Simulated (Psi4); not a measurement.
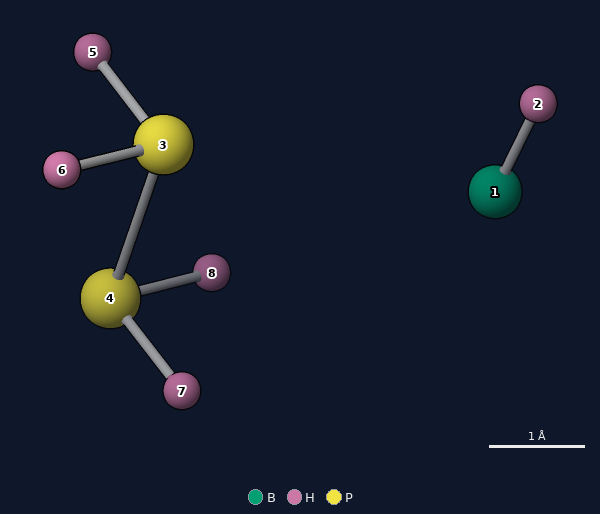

Fig. 1: The structure as given in the input (ball-and-stick view, seen at a tilt; atoms are numbered from 1 in the order of the input).

# Run report: BP$_{2}$H$_{5}$, interaction calculation (part 1 of 2)

- system: BP$_{2}$H$_{5}$, SMILES [BH].PP
- method: MP2/aug-cc-pVDZ, RHF (Psi4 1.11)

### What the program printed
```
Psi4 1.11 release

  //>>>>>>>>>>>>>>>>>>>>>>>>>>>>>>>>>>>//
  //   ManyBody Setup: N-Body Levels 2 //
  //<<<<<<<<<<<<<<<<<<<<<<<<<<<<<<<<<<<//

    Model chemistry "(auto)" (§A):          3
        Number of 1-body computations:      2 (nocp: 0, cp: 2, vmfc_compute: 0)
        Number of 2-body computations:      1 (nocp: 0, cp: 1, vmfc_compute: 0)

    -----------------------------------------------------------------------
                               Psi4 1.11 release

    h
    h
    h

    -----------------------------------------------------------------------

    Memory:     1.5 GiB
    Threads:    1
                ecpint, einsums, f̶o̶r̶t̶e̶, gauxc, gcp, g̶d̶m̶a̶, geometric, g̶p̶u̶_̶d̶f̶c̶c̶,
                i̶n̶t̶e̶g̶r̶a̶t̶o̶r̶x̶x̶, i̶p̶i̶, libefp, m̶d̶i̶, m̶p̶2̶d̶, m̶r̶c̶c̶, ooo,
                o̶p̶e̶n̶f̶e̶r̶m̶i̶o̶n̶p̶s̶i̶4̶, pcmsolver, p̶s̶i̶4̶f̶o̶c̶k̶c̶i̶, p̶s̶i̶x̶a̶s̶,
                p̶y̶e̶i̶n̶s̶u̶m̶s̶, r̶e̶s̶p̶, s̶i̶m̶i̶n̶t̶, s̶n̶s̶m̶p̶2̶,
                v̶2̶r̶d̶m̶_̶c̶a̶s̶s̶c̶f̶

    SCF Algorithm Type (re)set to DF.

   => Loading Basis Set <=

    Name: AUG-CC-PVDZ
    Role: ORBITAL
    Keyword: BASIS

         ---------------------------------------------------------
                                   SCF
                              RHF Reference
                        1 Threads,   1525 MiB Core
         ---------------------------------------------------------

  ==> Geometry <==

    Molecular point group: c1
    Full point group: C1

    Geometry (in Bohr), charge = 0, multiplicity = 1:

       Center              X                  Y                   Z               Mass
    ------------   -----------------  -----------------  -----------------  -----------------
      Gh(B)           0.000000000000     0.000000000000    -1.164449238507    11.009305360000
      Gh(H)           0.000000000000     0.000000000000     1.164449238507     1.007825032230
         P            5.147954116450     5.108553326734    -1.464084212960    30.973761998420
         P            4.907184110805     4.504313398119    -5.622256476678    30.973761998420
         H            7.634342368760     4.103804843089    -1.292421491723     1.007825032230
         H            6.078814308589     7.617259244585    -1.710901342206     1.007825032230
         H            2.414503070498     5.493169285048    -5.793276691032     1.007825032230
         H            3.992575563345     1.989900507368    -5.373455135001     1.007825032230

  Running in c1 symmetry.

  Rotational constants: A =      0.19958  B =      0.01478  C =      0.01385 [cm^-1]
  Rotational constants: A =   5983.26989  B =    443.01945  C =    415.28835 [MHz]
  Nuclear repulsion =   88.618876335454914

  Charge       = 0
  Multiplicity = 1
  Electrons    = 34
  Nalpha       = 17
  Nbeta        = 17

  ==> Algorithm <==

  SCF Algorithm Type is DF.
  DIIS enabled.
  MOM disabled.
  Fractional occupation disabled.
  Guess Type is SAD.
  Energy threshold   = 1.00e-08
  Density threshold  = 1.00e-08
  Integral threshold = 1.00e-12

  ==> Primary Basis <==

  Basis Set: AUG-CC-PVDZ
    Blend: AUG-CC-PVDZ
    Number of shells: 56
    Number of basis functions: 122
    Number of Cartesian functions: 128
    Spherical Harmonics?: true
    Max angular momentum: 2

   => Loading Basis Set <=

    Name: (AUG-CC-PVDZ AUX)
    Role: JKFIT
    Keyword: DF_BASIS_SCF

  ==> Integral Setup <==

  DFHelper Memory: AOs need 0.060 GiB; user supplied 1.118 GiB.
  SCF_SUBTYPE=INCORE selected. In-core MEM_DF algorithm will be used.
  Using in-core AOs.

  ==> MemDFJK: Density-Fitted J/K Matrices <==

    J tasked:                   Yes
    K tasked:                   Yes
    wK tasked:                   No
    Memory [MiB]:              1144
    Algorithm:                 Core
    Schwarz Cutoff:           1E-12
    Mask sparsity (%):       0.1344
    Fitting Condition:        1E-10

   => Auxiliary Basis Set <=

  Basis Set: (AUG-CC-PVDZ AUX)
    Blend: AUG-CC-PVDZ-JKFIT
    Number of shells: 168
    Number of basis functions: 502
    Number of Cartesian functions: 576
    Spherical Harmonics?: true
    Max angular momentum: 3

  Minimum eigenvalue in the overlap matrix is 2.9655237167E-04.
  Reciprocal condition number of the overlap matrix is 3.2773926735E-05.
    Using symmetric orthogonalization.

  ==> Pre-Iterations <==

  SCF Guess: Superposition of Atomic Densities via on-the-fly atomic UHF (no occupation information).

   -------------------------
    Irrep   Nso     Nmo
   -------------------------
     A        122     122
   -------------------------
    Total     122     122
   -------------------------

  ==> Iterations <==

                           Total Energy        Delta E     RMS |[F,P]|

   @DF-RHF iter SAD:  -683.37199477873321   -6.83372e+02   0.00000e+00
   @DF-RHF iter   1:  -683.75320006420952   -3.81205e-01   1.53013e-03 ADIIS/DIIS
   @DF-RHF iter   2:  -683.79168261058362   -3.84825e-02   4.61665e-04 ADIIS/DIIS
   @DF-RHF iter   3:  -683.79579556330054   -4.11295e-03   1.63257e-04 ADIIS/DIIS
   @DF-RHF iter   4:  -683.79654593391365   -7.50371e-04   3.60180e-05 DIIS
   @DF-RHF iter   5:  -683.79658090037935   -3.49665e-05   8.69196e-06 DIIS
   @DF-RHF iter   6:  -683.79658328980054   -2.38942e-06   1.50831e-06 DIIS
   @DF-RHF iter   7:  -683.79658336578154   -7.59810e-08   2.75648e-07 DIIS
   @DF-RHF iter   8:  -683.79658336810166   -2.32012e-09   5.49004e-08 DIIS
   @DF-RHF iter   9:  -683.79658336820739   -1.05729e-10   1.18161e-08 DIIS
   @DF-RHF iter  10:  -683.79658336821387   -6.48015e-12   2.50950e-09 DIIS
  Energy and wave function converged.

  ==> Post-Iterations <==

    Orbital Energies [Eh]
    ---------------------

    Doubly Occupied:

       1A    -79.961391     2A    -79.961318     3A     -7.501904
       4A     -7.501757     5A     -5.395437     6A     -5.395380
       7A     -5.395328     8A     -5.395152     9A     -5.393963
      10A     -5.393861    11A     -0.907966    12A     -0.779980
      13A     -0.551906    14A     -0.495747    15A     -0.457140
      16A     -0.449295    17A     -0.341030

    Virtual:

      18A      0.029786    19A      0.042845    20A      0.048060
      21A      0.053399    22A      0.064923    23A      0.068942
      24A      0.078135    25A      0.088678    26A      0.092941
      27A      0.099962    28A      0.112339    29A      0.118673
      30A      0.126101    31A      0.132196    32A      0.151629
      33A      0.165582    34A      0.173782    35A      0.191222
      36A      0.198623    37A      0.209334    38A      0.229472
      39A      0.246607    40A      0.259440    41A      0.270806
      42A      0.284148    43A      0.292460    44A      0.297577
      45A      0.310036    46A      0.326160    47A      0.333549
      48A      0.337247    49A      0.346207    50A      0.364070
      51A      0.396429    52A      0.406254    53A      0.421056
      54A      0.426662    55A      0.446040    56A      0.463706
      57A      0.468454    58A      0.470556    59A      0.480138
      60A      0.482445    61A      0.515778    62A      0.531714
      63A      0.535562    64A      0.550760    65A      0.557895
      66A      0.566473    67A      0.577638    68A      0.586831
      69A      0.613684    70A      0.628442    71A      0.641006
      72A      0.664523    73A      0.682343    74A      0.716202
      75A      0.805696    76A      0.819749    77A      0.839275
      78A      0.904482    79A      0.930318    80A      0.960951
      81A      0.968556    82A      0.983819    83A      0.988206
      84A      0.991920    85A      1.022641    86A      1.040546
      87A      1.056710    88A      1.082521    89A      1.150381
      90A      1.185127    91A      1.230860    92A      1.289344
      93A      1.301036    94A      1.312105    95A      1.344071
      96A      1.369545    97A      1.390407    98A      1.407736
      99A      1.422525   100A      1.446206   101A      1.549627
     102A      1.605197   103A      1.710886   104A      1.822215
     105A      1.835158   106A      1.882405   107A      1.915667
     108A      1.986223   109A      1.999619   110A      2.046845
     111A      2.055098   112A      2.065409   113A      2.096373
     114A      2.249001   115A      2.339969   116A      2.357116
     117A      2.366448   118A      2.378658   119A      2.422650
     120A      2.457227   121A      3.584981   122A     12.205832

    Final Occupation by Irrep:
              A
    DOCC [    17 ]
    NA   [    17 ]
    NB   [    17 ]

  @DF-RHF Final Energy:  -683.79658336821387

   => Energetics <=

    Nuclear Repulsion Energy =             88.6188763354549138
    One-Electron Energy =               -1122.2738087929478752
    Two-Electron Energy =                 349.8583490892792156
    Total Energy =                       -683.7965833682137600

Computation Completed

Properties will be evaluated at   0.000000,   0.000000,   0.000000 [a0]

Properties computed using the SCF density matrix

 Multipole Moments:

 ------------------------------------------------------------------------------------
     Multipole            Electronic (a.u.)      Nuclear  (a.u.)        Total (a.u.)
 ------------------------------------------------------------------------------------

 L = 1.  Multiply by 2.5417464519 to convert [e a0] to [Debye]
 Dipole X            :       -170.9475061          170.9473087           -0.0001974
 Dipole Y            :       -163.3986473          163.3971348           -0.0015125
 Dipole Z            :        120.4660069         -120.4651650            0.0008419
 Magnitude           :                                                    0.0017423

 ------------------------------------------------------------------------------------

	total time  =          2 seconds =       0.03 minutes

  //>>>>>>>>>>>>>>>>>>>>>>>>>>>>>>>>>>>//
  //               DFMP2               //
  //<<<<<<<<<<<<<<<<<<<<<<<<<<<<<<<<<<<//

   => Loading Basis Set <=

    Name: (AUG-CC-PVDZ AUX)
    Role: RIFIT
    Keyword: DF_BASIS_MP2

	 --------------------------------------------------------
	                          DF-MP2
	      2nd-Order Density-Fitted Moller-Plesset Theory
	              RMP2 Wavefunction,   1 Threads

	 --------------------------------------------------------

   => Auxiliary Basis Set <=

  Basis Set: (AUG-CC-PVDZ AUX)
    Blend: AUG-CC-PVDZ-RI
    Number of shells: 123
    Number of basis functions: 371
    Number of Cartesian functions: 431
    Spherical Harmonics?: true
    Max angular momentum: 3

	 --------------------------------------------------------
	                 NBF =   122, NAUX =   371
	 --------------------------------------------------------
	   CLASS    FOCC     OCC    AOCC    AVIR     VIR    FVIR
	   PAIRS      10      17       7     105     105       0
	 --------------------------------------------------------

	-----------------------------------------------------------
	 ==================> DF-MP2 Energies <====================
	-----------------------------------------------------------
	 Reference Energy          =    -683.7965833682138737 [Eh]
	 Singles Energy            =      -0.0000000000000000 [Eh]
	 Same-Spin Energy          =      -0.0533320045391176 [Eh]
	 Opposite-Spin Energy      =      -0.2127104287485588 [Eh]
	 Correlation Energy        =      -0.2660424332876763 [Eh]
	 Total Energy              =    -684.0626258015015537 [Eh]
	-----------------------------------------------------------
	 ================> DF-SCS-MP2 Energies <==================
	-----------------------------------------------------------
	 SCS Same-Spin Scale       =       0.3333333333333333 [-]
	 SCS Opposite-Spin Scale   =       1.2000000000000000 [-]
	 SCS Same-Spin Energy      =      -0.0177773348463725 [Eh]
	 SCS Opposite-Spin Energy  =      -0.2552525144982705 [Eh]
	 SCS Correlation Energy    =      -0.2730298493446430 [Eh]
	 SCS Total Energy          =    -684.0696132175585262 [Eh]
	-----------------------------------------------------------

	total time  =          0 seconds =       0.00 minutes

    Psi4 run time: 0:00:01.95

    -----------------------------------------------------------------------
                               Psi4 1.11 release

    h
    h
    h

    -----------------------------------------------------------------------

    Memory:     1.5 GiB
    Threads:    1
                ecpint, einsums, f̶o̶r̶t̶e̶, gauxc, gcp, g̶d̶m̶a̶, geometric, g̶p̶u̶_̶d̶f̶c̶c̶,
                i̶n̶t̶e̶g̶r̶a̶t̶o̶r̶x̶x̶, i̶p̶i̶, libefp, m̶d̶i̶, m̶p̶2̶d̶, m̶r̶c̶c̶, ooo,
                o̶p̶e̶n̶f̶e̶r̶m̶i̶o̶n̶p̶s̶i̶4̶, pcmsolver, p̶s̶i̶4̶f̶o̶c̶k̶c̶i̶, p̶s̶i̶x̶a̶s̶,
                p̶y̶e̶i̶n̶s̶u̶m̶s̶, r̶e̶s̶p̶, s̶i̶m̶i̶n̶t̶, s̶n̶s̶m̶p̶2̶,
                v̶2̶r̶d̶m̶_̶c̶a̶s̶s̶c̶f̶

    SCF Algorithm Type (re)set to DF.

  ==> Geometry <==

    Molecular point group: c1
    Full point group: C1

    Geometry (in Bohr), charge = 0, multiplicity = 1:
```

The Psi4 run behind this (8 atoms in its input) took 8.1 s of wall time on one thread of Intel Xeon at 2.6 GHz (Ice Lake). The command was `psi4 -n 1 job.in job.out`. The host was shared with other jobs.
